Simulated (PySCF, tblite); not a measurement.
# C₄H₄S: bond homolysis

Aim: compute the bond homolysis of C₄H₄S (`c1ccsc1`).

Programs: tblite 0.8.0 and PySCF 2.14.0, with routines of our own; each step states its level. All values are computed. Atoms count from 0.

### Step 1. The starting structure

9 atoms, charge 0, multiplicity 1; geometry from: start built from the parent or by distance geometry.

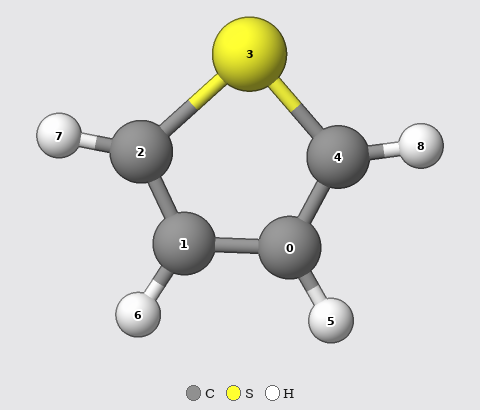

The starting geometry (carbon grey, sulfur yellow, hydrogen white).

### Step 2. Geometry optimisation with GFN2-xTB

The job: settings as JSON, then the geometry in Å.

```
{"job": {"kind": "relax", "xc": "GFN2-xTB", "basis": "xTB"}, "charge": 0, "multiplicity": 1}
C      0.515700    -0.779200     0.071300
C     -0.820900    -0.451100     0.093000
C     -1.130900     0.835500    -0.041900
S      0.506300     1.782400    -0.300700
C      1.375400     0.246400    -0.111400
H      0.855300    -1.817300     0.190600
H     -1.595400    -1.229400     0.263600
H     -2.138400     1.260500    -0.033700
H      2.460000     0.164400    -0.181100
```

The run is started by

```console
$ OMP_NUM_THREADS=1 python redox_run.py task.json out
```

The driver reads the jobs from task.json and runs them one after another.

The log of the run:

```text
step      E/eV     max force
  0    -375.49675    2.791
  1    -375.72356    1.985
  2    -375.84892    1.135
  3    -375.91165    1.021
  4    -375.94454    0.645
  5    -375.98336    0.474
  6    -375.99818    0.389
  7    -376.00812    0.222
  8    -376.01136    0.179
  9    -376.01315    0.112
 10    -376.01402    0.076
 11    -376.01432    0.034
 12    -376.01438    0.013
 13    -376.01439    0.009
```

Along the way:

| step | energy from step 0 (eV) | largest force (eV/Å) |
| --- | --- | --- |
| 0 | 0.0000 | 2.7906 |
| 1 | -0.2268 | 1.9851 |
| 2 | -0.3522 | 1.1347 |
| 3 | -0.4149 | 1.0212 |
| 4 | -0.4478 | 0.6455 |
| 5 | -0.4866 | 0.4744 |
| 6 | -0.5014 | 0.3894 |
| 7 | -0.5114 | 0.2217 |
| 8 | -0.5146 | 0.1786 |
| 9 | -0.5164 | 0.1116 |
| 10 | -0.5173 | 0.0763 |
| 11 | -0.5176 | 0.0341 |
| 12 | -0.5176 | 0.0132 |
| 13 | -0.5176 | 0.0088 |

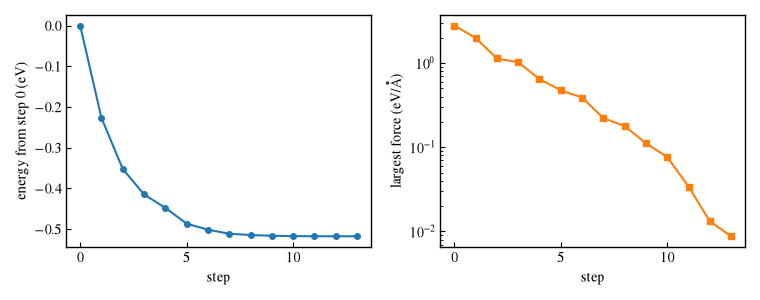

Energy and force, step by step.

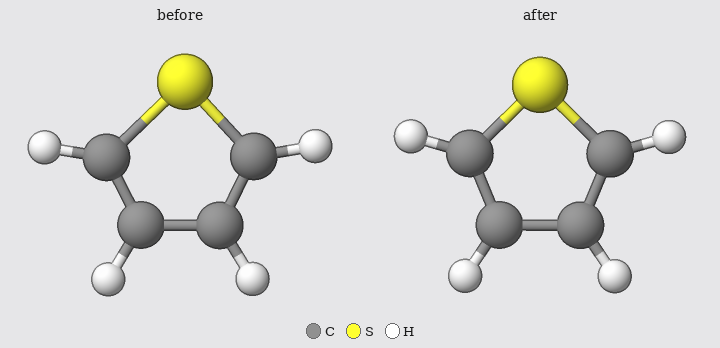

The geometry before (left) and after (right).

Distances of close pairs at the start and the end, largest changes first:

| bond | before (Å) | after (Å) | change (Å) |
| --- | --- | --- | --- |
| C2–S3 | 1.909 | 1.719 | -0.190 |
| S3–C4 | 1.775 | 1.719 | -0.056 |
| C0–C1 | 1.376 | 1.415 | +0.038 |
| C1–H6 | 1.111 | 1.075 | -0.036 |
| C1–C2 | 1.330 | 1.356 | +0.026 |
| C0–H5 | 1.099 | 1.075 | -0.024 |
| C2–H7 | 1.094 | 1.072 | -0.022 |
| C4–H8 | 1.090 | 1.072 | -0.018 |

The end geometry stands in the next job.

### Step 3. Vibrational analysis with GFN2-xTB

The job: settings as JSON, then the geometry in Å.

```
{"job": {"kind": "ir", "xc": "GFN2-xTB", "basis": "xTB"}, "charge": 0, "multiplicity": 1}
C      0.527744    -0.838211     0.076276
C     -0.845572    -0.501241     0.115774
C     -1.058054     0.827259    -0.052826
S      0.411085     1.694662    -0.265327
C      1.321454     0.243097    -0.122553
H      0.902598    -1.839271     0.191996
H     -1.633754    -1.217526     0.263396
H     -1.988522     1.358587    -0.064623
H      2.390144     0.284631    -0.192470
```

The log of the run:

```text
mode    cm-1     km/mol
  1     403.8      0.05
  2     530.8      0.00
  3     590.0      0.86
  4     740.9      4.81
  5     746.5     25.35
  6     749.9      0.60
  7     830.1      2.59
  8     836.7     23.45
  9     851.5      0.00
 10     865.5      3.41
 11    1068.6      2.15
 12    1081.9      0.16
 13    1083.9      0.68
 14    1200.6      3.40
 15    1346.7     11.58
 16    1445.7     26.89
 17    1547.3      2.43
 18    3126.2     11.92
 19    3135.1     29.35
 20    3165.3     11.44
 21    3167.7      5.81
ZPE 170.555  H(298)-E 183.996  G(298)-E 100.640 kJ/mol  S 279.58 J/(mol K)
```

Which atoms move in the most intense modes:

| cm⁻¹ | km/mol | atoms |
| --- | --- | --- |
| 746 | 25.4 | H7 45 %, H8 23 %, H6 11 %, H5 11 % |
| 837 | 23.4 | C4 33 %, C2 33 %, S3 15 % |
| 1347 | 11.6 | C1 25 %, C0 25 %, C4 12 %, C2 12 % |
| 1446 | 26.9 | C0 30 %, C1 30 %, C4 19 %, C2 18 % |
| 3126 | 11.9 | H6 47 %, H5 44 % |
| 3135 | 29.4 | H5 45 %, H6 42 % |
| 3165 | 11.4 | H8 86 % |
| 3168 | 5.8 | H7 86 % |

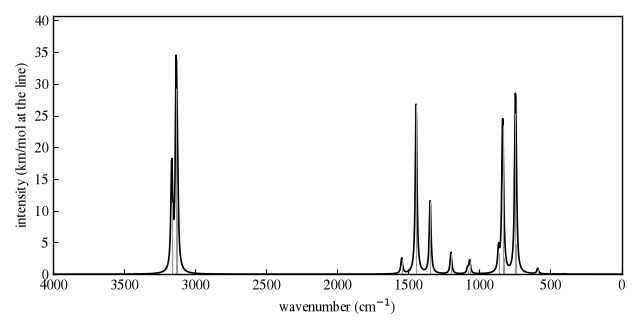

The infrared spectrum from these modes, unscaled. Lines are broadened to a width of 14 cm⁻¹ (Lorentzian).

### Step 4. Relaxing the molecule at PBE0-D3(BJ)/def2-SVP

The job, as its differences from that of step 3:

```diff
@@ -1,2 +1,2 @@
-{"job": {"kind": "ir", "xc": "GFN2-xTB", "basis": "xTB"}, "charge": 0, "multiplicity": 1}
+{"job": {"xc": "PBE0", "basis": "def2-SVP", "d3": "d3bj", "grid": 1, "kind": "geom"}, "charge": 0, "multiplicity": 1}
 C      0.527744    -0.838211     0.076276
```

The log of the run:

```text
step   0  E = -552.45380623  max force = 0.013209
step   1  E = -552.45514687  max force = 0.001546
step   2  E = -552.45515663  max force = 0.000059
optimisation converged
```

Run time: 13 s. Hardware: 1 thread of Arm Neoverse N1, shared host.

Step by step:

| step | energy from step 0 (eV) | largest force component (eV/Å) |
| --- | --- | --- |
| 0 | 0.0000 | 0.6792 |
| 1 | -0.0365 | 0.0795 |
| 2 | -0.0367 | 0.0030 |

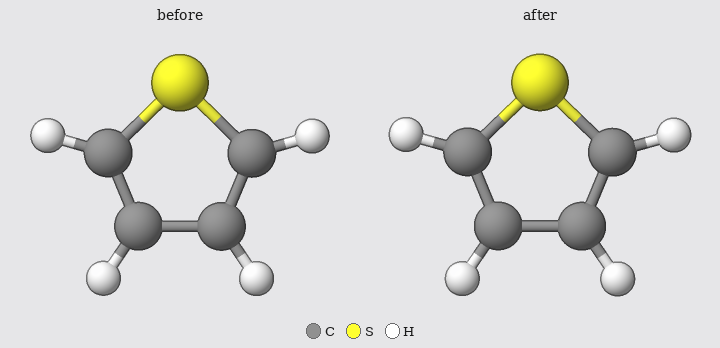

Before and after, at one scale.

Close pairs (by a distance rule), those that changed most:

| bond | before (Å) | after (Å) | change (Å) |
| --- | --- | --- | --- |
| C2–H7 | 1.072 | 1.089 | +0.018 |
| C4–H8 | 1.072 | 1.089 | +0.018 |
| C0–H5 | 1.075 | 1.091 | +0.016 |
| C1–H6 | 1.075 | 1.091 | +0.016 |
| C1–C2 | 1.356 | 1.370 | +0.014 |
| C0–C4 | 1.356 | 1.370 | +0.014 |
| C0–C1 | 1.415 | 1.424 | +0.010 |
| C2–S3 | 1.719 | 1.717 | -0.003 |

The final coordinates are the input of the step that follows.

| at the end point | value |
| --- | --- |
| point group (found at 0.08 Å tolerance) | C2v |
| rotational constants (GHz, main isotopes) | 8.045, 5.408, 3.234 |
| dipole moment (D) | 0.46 |

### Step 5. Harmonic vibrations (C₄H₄S): PBE0-D3(BJ)/def2-SVP

The job: settings as JSON, then the geometry in Å.

```
{"job": {"xc": "PBE0", "basis": "def2-SVP", "d3": "d3bj", "grid": 2, "kind": "hessian"}, "charge": 0, "multiplicity": 1}
C      0.532317    -0.842107     0.083869
C     -0.850618    -0.503331     0.119830
C     -1.065115     0.837918    -0.061238
S      0.409623     1.689825    -0.276645
C      1.332847     0.250571    -0.123364
H      0.919405    -1.854627     0.206119
H     -1.655072    -1.223880     0.273577
H     -2.014466     1.371709    -0.079670
H      2.419151     0.285538    -0.195838
```

The log of the run:

```text
coarse grid: 8448 points
cycle   1  E = -552.3727531168  dE =  7.902e-01  |g| = 2.796e-01  |ddm| = 3.396e+00
cycle   2  E = -552.3534738579  dE =  1.928e-02  |g| = 3.813e-01  |ddm| = 7.386e-01
cycle   3  E = -552.3943757374  dE = -4.090e-02  |g| = 6.162e-02  |ddm| = 5.152e-01
cycle   4  E = -552.3954437765  dE = -1.068e-03  |g| = 2.290e-02  |ddm| = 1.141e-01
cycle   5  E = -552.3955726799  dE = -1.289e-04  |g| = 6.748e-03  |ddm| = 2.671e-02
cycle   6  E = -552.3955848475  dE = -1.217e-05  |g| = 1.463e-03  |ddm| = 1.001e-02
cycle   7  E = -552.3955853893  dE = -5.417e-07  |g| = 1.161e-04  |ddm| = 1.806e-03
final grid: 78072 points
cycle   8  E = -552.4551484814  dE = -1.049e-05  |g| = 7.920e-03  |ddm| = 2.471e-02
cycle   9  E = -552.4551250694  dE =  2.341e-05  |g| = 1.181e-02  |ddm| = 2.245e-02
cycle  10  E = -552.4551657968  dE = -4.073e-05  |g| = 1.140e-03  |ddm| = 1.554e-02
cycle  11  E = -552.4551661669  dE = -3.701e-07  |g| = 2.526e-04  |ddm| = 1.543e-03
cycle  12  E = -552.4551661834  dE = -1.653e-08  |g| = 2.537e-05  |ddm| = 2.909e-04
cycle  13  E = -552.4551661836  dE = -1.842e-10  |g| = 8.597e-06  |ddm| = 5.736e-05
cycle  14  E = -552.4551661836  dE = -1.455e-11  |g| = 5.534e-06  |ddm| = 1.477e-05
converged SCF energy = -552.4551661836

mode    cm-1
  1     467.5
  2     585.9
  3     625.6
  4     699.6
  5     729.7
  6     774.1
  7     866.9
  8     887.9
  9     894.7
 10     938.0
 11    1066.5
 12    1087.8
 13    1091.6
 14    1267.1
 15    1407.8
 16    1493.0
 17    1587.0
 18    3235.7
 19    3248.5
 20    3277.2
 21    3279.6
ZPE 176.519  H(298)-E 189.565  G(298)-E 106.779 kJ/mol  S 277.66 J/(mol K)
```

It took 2.5 min on 1 thread of Arm Neoverse N1, shared host; peak memory 1.4 GiB.

Zero-point energy 176.52 kJ/mol (xTB gave 170.56).

### Step 6. Single point (C4H4S): wB97X-D3(BJ)/def2-TZVP

Geometry: PBE0-D3(BJ)/def2-SVP.

The job, as its differences from that of step 5:

```diff
@@ -1,2 +1,2 @@
-{"job": {"xc": "PBE0", "basis": "def2-SVP", "d3": "d3bj", "grid": 2, "kind": "hessian"}, "charge": 0, "multiplicity": 1}
+{"job": {"kind": "sp", "xc": "wB97X", "basis": "def2-TZVP", "d3": "d3bj", "grid": 2}, "charge": 0, "multiplicity": 1}
 C      0.532317    -0.842107     0.083869
```

The log of the run:

```text
coarse grid: 8448 points
cycle   1  E = -553.1528170599  dE =  1.065e+00  |g| = 2.366e-01  |ddm| = 2.481e+00
cycle   2  E = -553.1692978590  dE = -1.648e-02  |g| = 1.247e-01  |ddm| = 3.099e-01
cycle   3  E = -553.1723369154  dE = -3.039e-03  |g| = 5.664e-02  |ddm| = 1.481e-01
cycle   4  E = -553.1732210522  dE = -8.841e-04  |g| = 1.097e-02  |ddm| = 7.996e-02
cycle   5  E = -553.1732652648  dE = -4.421e-05  |g| = 3.543e-03  |ddm| = 2.762e-02
cycle   6  E = -553.1732691163  dE = -3.852e-06  |g| = 1.089e-03  |ddm| = 7.421e-03
final grid: 78072 points
cycle   7  E = -553.1647137133  dE = -3.128e-05  |g| = 2.334e-03  |ddm| = 2.702e-02
cycle   8  E = -553.1647143335  dE = -6.202e-07  |g| = 1.892e-03  |ddm| = 3.858e-03
cycle   9  E = -553.1647151401  dE = -8.067e-07  |g| = 2.389e-04  |ddm| = 1.480e-03
cycle  10  E = -553.1647151611  dE = -2.096e-08  |g| = 1.174e-04  |ddm| = 5.330e-04
cycle  11  E = -553.1647151650  dE = -3.845e-09  |g| = 3.122e-05  |ddm| = 1.317e-04
converged SCF energy = -553.1647151650
```

Wall time 12 s (1 thread of Arm Neoverse N1, shared host).

### Step 7. Geometry optimisation with GFN2-xTB

This step treats C₄H₃S radical, labelled `[c]1ccsc1` (the label fixes atoms and charge, not where charge and spin sit).

The job: settings as JSON, then the geometry in Å.

```
{"job": {"kind": "relax", "xc": "GFN2-xTB", "basis": "xTB"}, "charge": 0, "multiplicity": 2}
C      0.548600    -0.848200     0.078600
C     -0.861300    -0.494700     0.096800
C     -1.047700     0.830300    -0.058000
S      0.407100     1.704400    -0.297200
C      1.329600     0.246700    -0.112000
H     -1.666100    -1.225600     0.264800
H     -2.014000     1.377500    -0.090700
H      2.430600     0.294600    -0.190800
```

The log of the run:

```text
step      E/eV     max force
  0    -359.17453    2.722
  1    -359.31844    1.083
  2    -359.34404    0.465
  3    -359.34839    0.172
  4    -359.35030    0.131
  5    -359.35112    0.100
  6    -359.35180    0.076
  7    -359.35222    0.049
  8    -359.35237    0.042
  9    -359.35250    0.041
 10    -359.35259    0.033
 11    -359.35264    0.011
 12    -359.35265    0.009
```

Along the way:

| step | energy from step 0 (eV) | largest force (eV/Å) |
| --- | --- | --- |
| 0 | 0.0000 | 2.7218 |
| 1 | -0.1439 | 1.0829 |
| 2 | -0.1695 | 0.4650 |
| 3 | -0.1739 | 0.1718 |
| 4 | -0.1758 | 0.1313 |
| 5 | -0.1766 | 0.1004 |
| 6 | -0.1773 | 0.0765 |
| 7 | -0.1777 | 0.0494 |
| 8 | -0.1778 | 0.0417 |
| 9 | -0.1780 | 0.0407 |
| 10 | -0.1781 | 0.0329 |
| 11 | -0.1781 | 0.0114 |
| 12 | -0.1781 | 0.0090 |

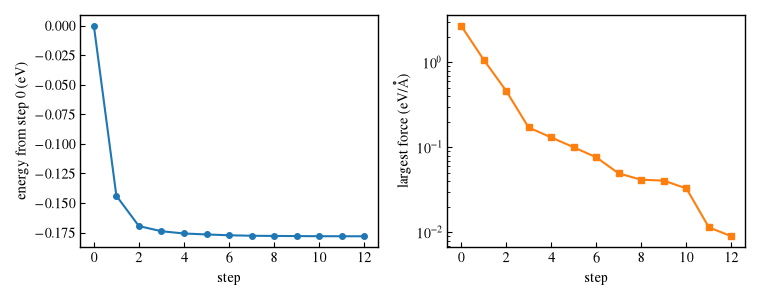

Energy and force, step by step.

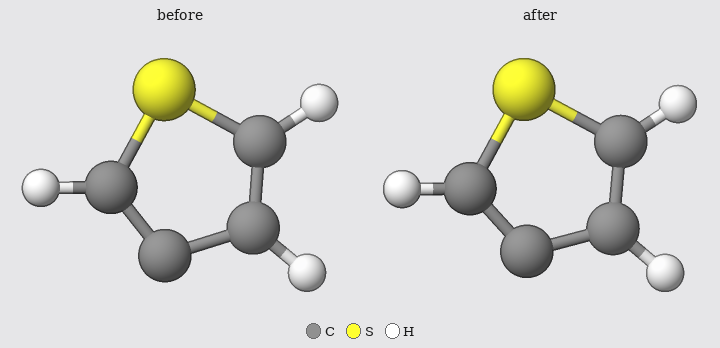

Before and after, at one scale.

Distances of close pairs at the start and the end, largest changes first:

| bond | before (Å) | after (Å) | change (Å) |
| --- | --- | --- | --- |
| C0–C1 | 1.454 | 1.401 | -0.052 |
| C2–H6 | 1.111 | 1.073 | -0.038 |
| C4–H7 | 1.105 | 1.068 | -0.036 |
| C0–C4 | 1.358 | 1.325 | -0.034 |
| S3–C4 | 1.735 | 1.763 | +0.028 |
| C1–H5 | 1.100 | 1.073 | -0.027 |
| C1–C2 | 1.347 | 1.360 | +0.013 |
| C2–S3 | 1.714 | 1.727 | +0.013 |

The final coordinates are the input of the step that follows.

### Step 8. Harmonic vibrations with GFN2-xTB

The job: settings as JSON, then the geometry in Å.

```
{"job": {"kind": "ir", "xc": "GFN2-xTB", "basis": "xTB"}, "charge": 0, "multiplicity": 2}
C      0.513072    -0.784252     0.073864
C     -0.859183    -0.502993     0.111311
C     -1.063240     0.829266    -0.070724
S      0.407547     1.708971    -0.283974
C      1.347178     0.226040    -0.122117
H     -1.636542    -1.227526     0.261859
H     -1.994576     1.360886    -0.091628
H      2.412526     0.274675    -0.187201
```

The log of the run:

```text
mode    cm-1     km/mol
  1     377.6      0.08
  2     496.6      0.86
  3     567.1      0.56
  4     686.8      6.15
  5     713.7      0.02
  6     731.2     24.46
  7     734.6     20.13
  8     816.5      2.02
  9     837.2      3.24
 10    1042.0      0.01
 11    1064.2      0.96
 12    1119.5      4.13
 13    1298.6     16.90
 14    1429.1     10.33
 15    1554.1     12.74
 16    3143.0      4.02
 17    3153.8     12.01
 18    3194.0      0.85
ZPE 137.329  H(298)-E 150.947  G(298)-E 64.019 kJ/mol  S 291.56 J/(mol K)
```

The strongest bands and the atoms that carry them (share of the mass-weighted mode):

| cm⁻¹ | km/mol | atoms |
| --- | --- | --- |
| 687 | 6.2 | C4 47 %, S3 23 %, C1 11 % |
| 731 | 24.5 | H7 44 %, H6 33 %, H5 11 % |
| 735 | 20.1 | C4 30 %, C0 25 %, C1 18 %, C2 11 % |
| 1120 | 4.1 | H5 37 %, C0 16 %, H6 15 %, H7 14 % |
| 1299 | 16.9 | C1 36 %, C0 22 %, H5 12 %, C2 10 % |
| 1429 | 10.3 | C1 47 %, C2 39 % |
| 1554 | 12.7 | C0 52 %, C4 32 % |
| 3154 | 12.0 | H6 48 %, H5 43 % |

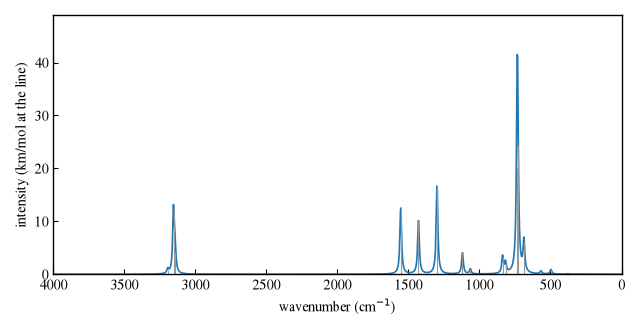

The infrared spectrum from these modes, unscaled. Lines are broadened to a width of 14 cm⁻¹ (Lorentzian).

(Part 1 of 4 ends here.)
